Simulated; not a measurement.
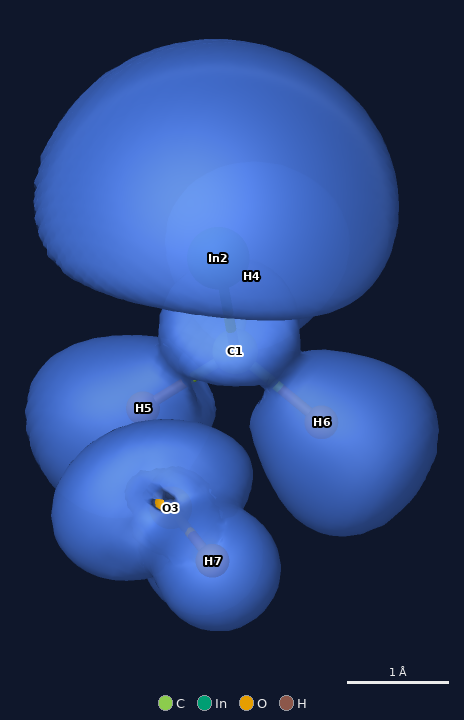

Figure. CH5InO. Isosurface of the ELF at 0.75 (blue), seen at an oblique angle. Only the valence region is drawn (cores and ρ < 0.01 e/Å³ removed).

Geometry: r2SCAN-D4/def2-SVP; core potentials replace the inner electrons of In.

Computed with an electronic-structure code, isolated molecule in a Gaussian basis; Kohn-Sham density functional theory, functional PBE0.

```xyz
8

C    -0.4122    0.5377    0.7994
In   -0.8103   -1.6567    0.2900
O     0.3386   -0.7552   -1.8012
H    -0.8397    0.8440    1.7703
H    -0.8383    1.2167    0.0347
H     0.6756    0.7452    0.8569
H     1.0727   -1.1961   -2.2497
H     0.6915    0.0890   -1.4824
```

### What do the ELF domains correspond to?

The ELF exceeds this value in one lobe on In, pointing away from the bonds (lone pairs), one joined region spread over several atoms (C, H), in which their bonds and any lone pairs are merged and one joined region spread over several atoms (H, O), in which their bonds and any lone pairs are merged.

Values along some short contacts:
C–In (2.29 Å): the ELF peaks at about 0.95 in the valence shell of C, 0.7 Å from its nucleus, and drops to about 0.20 between the two atoms. O–H (0.97 Å): the ELF climbs to about 1 towards the hydrogen, as it does in any bond to H: an ordinary covalent bond to hydrogen.

The run behind this (8 atoms in its input) took 6.6 s of wall time on one thread of Arm Neoverse V2. Launch command: `dft run input.yaml --threads 1 --pin off --max-ram 2610MiB --events-out events.jsonl --progress --plain --runs-dir runs`. The host was shared with other jobs. The program was a development build.
